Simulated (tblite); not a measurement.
## Si2H3Cl: geometry relaxation

The run: geometry relaxation of Si2H3Cl, SMILES [SiH3][Si]Cl. Method and program: GFN2-xTB geometry optimisation, gas phase (tblite 0.8.0).

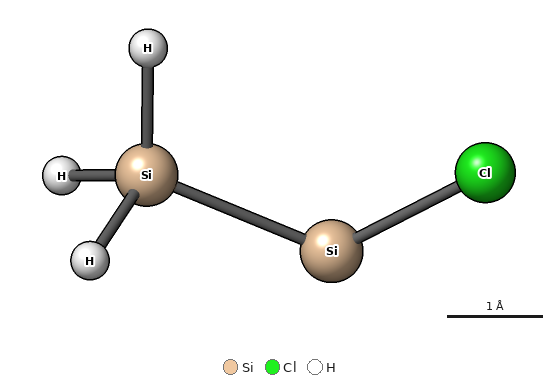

Fig. 1: The starting structure (ball-and-stick view, seen at a tilt). Bond lengths as drawn: Cl–Si 2.07 Å, H–Si 1.45 to 1.50 Å and Si–Si 2.19 Å.

## Input file
```
{"job": {"kind": "relax", "xc": "GFN2-xTB", "basis": "xTB"}, "charge": 0, "multiplicity": 1}
Si     1.344767    -0.886747     0.047384
Si    -0.671764    -0.026333    -0.019392
Cl     2.875354     0.506325    -0.015234
H     -0.780071     1.280367    -0.636890
H     -1.552595    -0.982965    -0.747683
H     -1.186538     0.114472     1.379451
```

The first line tells a small driver script what to run in tblite; the rest is the geometry in Å.

Run as:
```bash
OMP_NUM_THREADS=1 python <driver script> task.json out
```

## Log
```
step      E/eV     max force
  0    -259.07074    2.466
  1    -259.16676    1.247
  2    -259.21088    0.636
  3    -259.23618    0.679
  4    -259.25460    0.677
  5    -259.26706    0.473
  6    -259.27652    0.229
  7    -259.28300    0.241
  8    -259.28610    0.186
  9    -259.28806    0.116
 10    -259.28869    0.058
 11    -259.28895    0.063
 12    -259.28939    0.072
 13    -259.29011    0.112
 14    -259.29103    0.126
 15    -259.29172    0.087
 16    -259.29202    0.045
 17    -259.29215    0.039
 18    -259.29233    0.049
 19    -259.29263    0.083
 20    -259.29310    0.113
 21    -259.29370    0.123
 22    -259.29430    0.101
 23    -259.29479    0.056
 24    -259.29505    0.043
 25    -259.29518    0.043
 26    -259.29532    0.045
 27    -259.29553    0.050
 28    -259.29583    0.064
 29    -259.29607    0.046
 30    -259.29618    0.026
 31    -259.29623    0.023
 32    -259.29628    0.033
 33    -259.29642    0.059
 34    -259.29671    0.092
 35    -259.29725    0.115
 36    -259.29787    0.096
 37    -259.29826    0.045
 38    -259.29841    0.031
 39    -259.29847    0.030
 40    -259.29860    0.044
 41    -259.29882    0.051
 42    -259.29910    0.038
 43    -259.29929    0.034
 44    -259.29938    0.036
 45    -259.29944    0.035
 46    -259.29958    0.040
 47    -259.29988    0.044
 48    -259.30028    0.053
 49    -259.30065    0.045
 50    -259.30085    0.023
 51    -259.30092    0.013
 52    -259.30095    0.008
```

## Trajectory as extended XYZ (Å, eV, eV/Å), 16 of the 27 frames kept, from step=0 to step=52
```
6
Properties=species:S:1:pos:R:3:forces:R:3 step=0 energy=-259.07074
Si    1.3448   -0.8867    0.0474    2.0110  -1.4200   0.1500
Si   -0.6718   -0.0263   -0.0194   -1.5350   0.6070   0.2760
Cl    2.8754    0.5063   -0.0152   -0.1570   0.1640  -0.0250
H    -0.7801    1.2804   -0.6369   -0.4530   0.4050  -0.1760
H    -1.5526   -0.9830   -0.7477    0.1520   0.2890   0.1950
H    -1.1865    0.1145    1.3795   -0.0180  -0.0450  -0.4210
6
Properties=species:S:1:pos:R:3:forces:R:3 step=4 energy=-259.25460
Si    1.4367   -0.9944    0.0595   -0.2170  -0.0240   0.0300
Si   -0.6880   -0.0043   -0.0095    0.6630  -0.0340  -0.1320
Cl    2.8634    0.5309   -0.0183   -0.1380   0.0050  -0.0110
H    -0.8311    1.3163   -0.6510   -0.2020  -0.0970   0.0800
H    -1.5487   -0.9577   -0.7326   -0.0040   0.1170   0.0500
H    -1.2031    0.1144    1.3596   -0.1030   0.0330  -0.0170
6
Properties=species:S:1:pos:R:3:forces:R:3 step=6 energy=-259.27652
Si    1.4498   -1.0300    0.0656   -0.1440   0.1780   0.0180
Si   -0.6463   -0.0003   -0.0151    0.1700  -0.0470   0.0110
Cl    2.8496    0.5389   -0.0201   -0.1510  -0.1150  -0.0040
H    -0.8618    1.3206   -0.6496   -0.0690  -0.1680   0.1130
H    -1.5471   -0.9408   -0.7240    0.1140   0.1350   0.0590
H    -1.2150    0.1167    1.3509    0.0790   0.0170  -0.1980
6
Properties=species:S:1:pos:R:3:forces:R:3 step=10 energy=-259.28869
Si    1.4430   -1.0270    0.0709    0.0090  -0.0270   0.0340
Si   -0.6218   -0.0013   -0.0165   -0.0240   0.0160  -0.0210
Cl    2.8293    0.5299   -0.0215   -0.0150  -0.0100  -0.0100
H    -0.8801    1.3061   -0.6373   -0.0360   0.0320   0.0090
H    -1.5327   -0.9222   -0.7164    0.0280  -0.0250  -0.0430
H    -1.2085    0.1196    1.3284    0.0380   0.0150   0.0310
6
Properties=species:S:1:pos:R:3:forces:R:3 step=14 energy=-259.29103
Si    1.4425   -1.0378    0.0874   -0.1170   0.0410   0.0220
Si   -0.6228    0.0043   -0.0232    0.0850  -0.0180   0.0040
Cl    2.8173    0.5233   -0.0264    0.0410   0.0080  -0.0120
H    -0.9022    1.3151   -0.6298   -0.0120   0.0090  -0.0040
H    -1.5161   -0.9257   -0.7315   -0.0110  -0.0220  -0.0240
H    -1.1897    0.1259    1.3311    0.0140  -0.0180   0.0130
6
Properties=species:S:1:pos:R:3:forces:R:3 step=18 energy=-259.29233
Si    1.4291   -1.0331    0.0993    0.0410   0.0030   0.0250
Si   -0.6224    0.0068   -0.0269   -0.0320   0.0260  -0.0160
Cl    2.8180    0.5181   -0.0307    0.0170  -0.0200  -0.0110
H    -0.9118    1.3188   -0.6261   -0.0200   0.0060  -0.0100
H    -1.5076   -0.9305   -0.7421    0.0000   0.0180   0.0150
H    -1.1761    0.1250    1.3341   -0.0070  -0.0320  -0.0040
6
Properties=species:S:1:pos:R:3:forces:R:3 step=20 energy=-259.29310
Si    1.4233   -1.0303    0.1126    0.1050   0.0380   0.0190
Si   -0.6232    0.0128   -0.0302   -0.0190   0.0180  -0.0360
Cl    2.8271    0.5137   -0.0362   -0.0270  -0.0640  -0.0070
H    -0.9230    1.3226   -0.6278   -0.0220   0.0150  -0.0020
H    -1.5043   -0.9283   -0.7434   -0.0110   0.0040  -0.0010
H    -1.1708    0.1145    1.3326   -0.0250  -0.0120   0.0270
6
Properties=species:S:1:pos:R:3:forces:R:3 step=24 energy=-259.29505
Si    1.4213   -1.0160    0.1521   -0.0120   0.0180   0.0060
Si   -0.6238    0.0288   -0.0427    0.0230  -0.0300   0.0200
Cl    2.8443    0.4909   -0.0525    0.0300  -0.0010  -0.0140
H    -0.9596    1.3359   -0.6296   -0.0080  -0.0020   0.0250
H    -1.4952   -0.9231   -0.7512   -0.0130  -0.0080  -0.0250
H    -1.1579    0.0886    1.3315   -0.0200   0.0240  -0.0110
6
Properties=species:S:1:pos:R:3:forces:R:3 step=28 energy=-259.29583
Si    1.4207   -1.0023    0.1693    0.0300  -0.0380   0.0110
Si   -0.6242    0.0278   -0.0442   -0.0530   0.0280  -0.0220
Cl    2.8626    0.4800   -0.0637    0.0100   0.0100  -0.0170
H    -0.9729    1.3379   -0.6219    0.0030  -0.0260   0.0230
H    -1.4957   -0.9230   -0.7606    0.0320   0.0180   0.0050
H    -1.1613    0.0846    1.3288   -0.0220   0.0090   0.0000
6
Properties=species:S:1:pos:R:3:forces:R:3 step=32 energy=-259.29628
Si    1.4241   -1.0030    0.1788   -0.0170   0.0120  -0.0010
Si   -0.6250    0.0286   -0.0450    0.0180  -0.0040   0.0270
Cl    2.8695    0.4764   -0.0720   -0.0080  -0.0060  -0.0130
H    -0.9818    1.3374   -0.6143    0.0090   0.0130  -0.0090
H    -1.4908   -0.9208   -0.7663    0.0150  -0.0070  -0.0060
H    -1.1669    0.0865    1.3263   -0.0170  -0.0080   0.0030
6
Properties=species:S:1:pos:R:3:forces:R:3 step=34 energy=-259.29671
Si    1.4244   -1.0037    0.1852   -0.0460   0.0320  -0.0010
Si   -0.6247    0.0323   -0.0407    0.0430  -0.0380   0.0710
Cl    2.8695    0.4723   -0.0832    0.0010  -0.0040  -0.0130
H    -0.9840    1.3384   -0.6105    0.0080   0.0390  -0.0170
H    -1.4776   -0.9200   -0.7713   -0.0040  -0.0190  -0.0130
H    -1.1784    0.0859    1.3281   -0.0010  -0.0110  -0.0280
6
Properties=species:S:1:pos:R:3:forces:R:3 step=38 energy=-259.29841
Si    1.4179   -0.9774    0.2396    0.0060  -0.0020   0.0200
Si   -0.6262    0.0486   -0.0175   -0.0020  -0.0020  -0.0160
Cl    2.8955    0.4357   -0.1508   -0.0140   0.0070  -0.0110
H    -1.0065    1.3503   -0.5904    0.0210   0.0150   0.0160
H    -1.4190   -0.9169   -0.8013   -0.0110  -0.0110   0.0070
H    -1.2325    0.0648    1.3279    0.0000  -0.0070  -0.0170
6
Properties=species:S:1:pos:R:3:forces:R:3 step=42 energy=-259.29910
Si    1.4178   -0.9631    0.2715    0.0030  -0.0240   0.0200
Si   -0.6269    0.0515   -0.0161   -0.0040   0.0160  -0.0340
Cl    2.9000    0.4237   -0.1821   -0.0100   0.0190  -0.0130
H    -1.0034    1.3622   -0.5754    0.0170  -0.0310   0.0040
H    -1.4058   -0.9201   -0.8080    0.0020   0.0220  -0.0070
H    -1.2526    0.0509    1.3178   -0.0080  -0.0020   0.0300
6
Properties=species:S:1:pos:R:3:forces:R:3 step=46 energy=-259.29958
Si    1.4182   -0.9682    0.2819    0.0070   0.0190   0.0120
Si   -0.6252    0.0516   -0.0101    0.0070  -0.0240   0.0310
Cl    2.8881    0.4266   -0.2004   -0.0130  -0.0040  -0.0040
H    -0.9895    1.3637   -0.5679    0.0060  -0.0010  -0.0160
H    -1.3922   -0.9189   -0.8128   -0.0200   0.0170  -0.0200
H    -1.2704    0.0503    1.3170    0.0130  -0.0060  -0.0030
6
Properties=species:S:1:pos:R:3:forces:R:3 step=48 energy=-259.30028
Si    1.4206   -0.9683    0.3043    0.0200   0.0490  -0.0030
Si   -0.6248    0.0463   -0.0034    0.0160  -0.0150   0.0260
Cl    2.8768    0.4309   -0.2219   -0.0300  -0.0310   0.0080
H    -0.9730    1.3610   -0.5652    0.0050   0.0080  -0.0010
H    -1.3898   -0.9087   -0.8251   -0.0220  -0.0040  -0.0090
H    -1.2806    0.0439    1.3189    0.0100  -0.0060  -0.0210
6
Properties=species:S:1:pos:R:3:forces:R:3 step=52 energy=-259.30095
Si    1.4248   -0.9482    0.3514    0.0040  -0.0010   0.0000
Si   -0.6239    0.0428    0.0018   -0.0070   0.0000  -0.0040
Cl    2.8700    0.4199   -0.2634   -0.0020  -0.0020   0.0000
H    -0.9582    1.3652   -0.5519   -0.0010  -0.0030   0.0000
H    -1.3829   -0.8993   -0.8420    0.0050   0.0050   0.0020
H    -1.3006    0.0248    1.3118    0.0000   0.0000   0.0020
```

## Results in brief

```csv
quantity,value
outcome,converged
total energy,−259.3009 eV
hardware,"1 CPU thread, shared host"
wall time,0.56 s
peak memory,0.18 GiB
```

Hardware used: one thread of Arm Neoverse V1. The machine was shared with other jobs.
